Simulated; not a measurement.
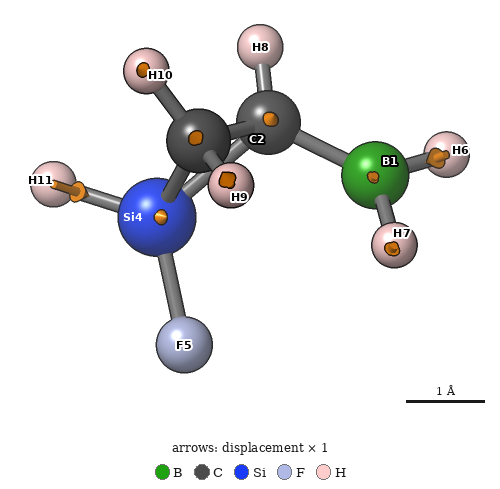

This is a relaxation of C$_{2}$H$_{6}$BFSi (coarse preliminary run). The starting structure is drawn; orange arrows show the displacements, at their true length. The two geometries are superimposed by the best rigid fit.

The picture is a ball-and-stick view, seen at a tilt.

The start comes from a force field.

Method: RKS PBE-D4/def2-SVP. (force threshold 0.03 eV/Å; at most 200 steps)

> Which element moves most?

Hydrogen: up to 0.69 Å, against 0.25 Å for carbon.

> Describe the change and its energy.

The largest move after the best rigid fit is that of an H atom, 0.69 Å. Largest moves by element: H 0.69 Å, C 0.25 Å, Si 0.23 Å, B 0.16 Å, F 0.07 Å. Among the contacts that change: C–C 1.459 → 1.561 Å, F–Si 1.690 → 1.634 Å, C–H 1.146 → 1.103 Å, H–Si 1.450 → 1.486 Å. Bond angles that change, for instance: C–Si–H 109.1° → 124.8°, B–C–Si 113.6° → 99.0°, F–Si–H 120.7° → 108.9°. After 7 geometry steps the energy has fallen by 0.786 eV. The largest force component goes from 4 to 0.023 eV/Å. Cost: 16 s on 4 threads of Arm Neoverse N1, on a shared host.
